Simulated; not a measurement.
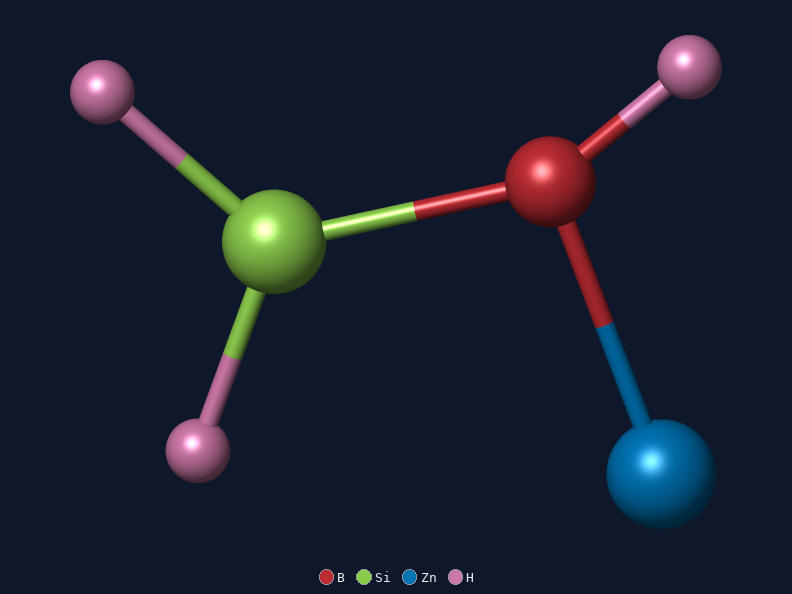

Computed geometry: PBE0-D4/def2-TZVP optimisation. No frequency run is at hand to confirm it as a minimum. Properties computed with RKS PBE0-D4/def2-TZVPP.

Predict the main results.

The species is BH₃SiZn.
- HOMO energy (Kohn–Sham orbital): −5.55 eV
- LUMO energy (Kohn–Sham orbital): −2.91 eV
- HOMO–LUMO gap: 2.64 eV

Timing: the PBE0-D4/def2-TZVPP run behind this (6 atoms in its input) took 3.1 s on 2 threads of Arm Neoverse V1. The host was shared with other jobs. The program was a development build.
